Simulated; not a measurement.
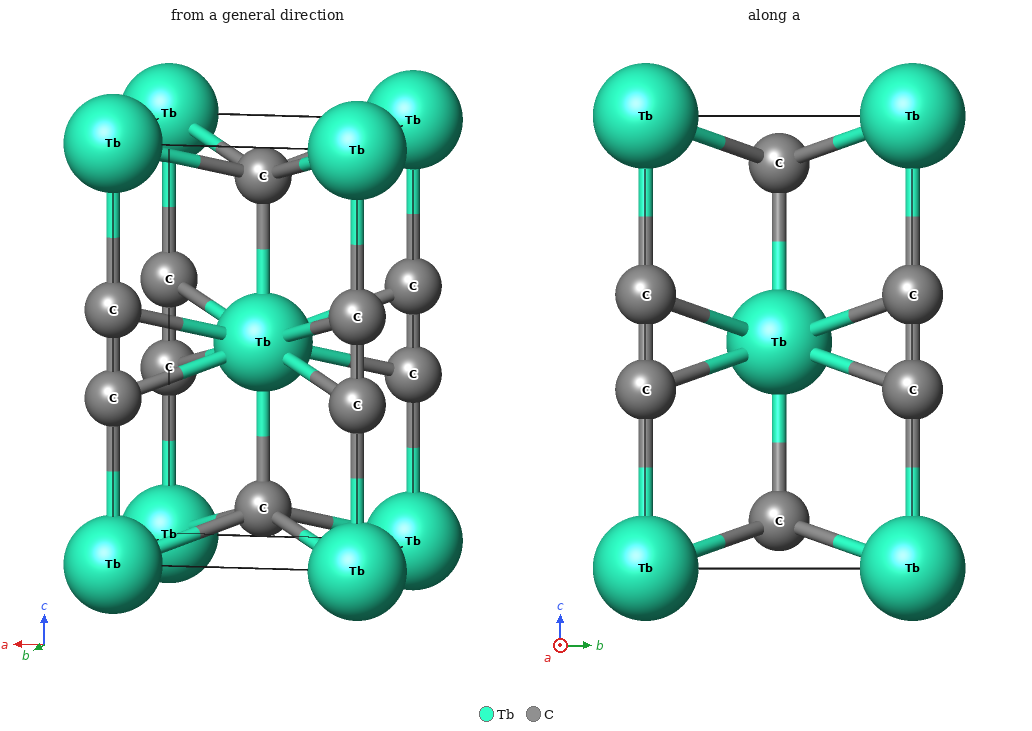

The figure gives a ball-and-stick picture of the atoms, viewed from a general direction and along the a axis. Lines trace the edges of the conventional unit cell.

What ratio of elements does the structure have?

TbC$_{2}$. The cell holds 2 Tb, 4 C, counting shared atoms by their share.

State the space group and its number.

I4/mmm (No. 139), with Tb on 2a and C on 4e.

What does the coordination shell of Tb look like?

Each Tb has ten C.

How far does the bonding extend?

The bonds build a three-dimensional framework.

Origin of the cell: a structure type known for this compound. It was relaxed at fixed volume with DFT PBE, scalar-relativistic, plane waves, PAW.

Timing: the PBE fixed-volume relaxation behind this (3 atoms in its input) took 39 s (wall time) on 2 threads of Arm Neoverse V2, with a peak memory of 0.52 GiB. The host was shared, and the program was a development build.
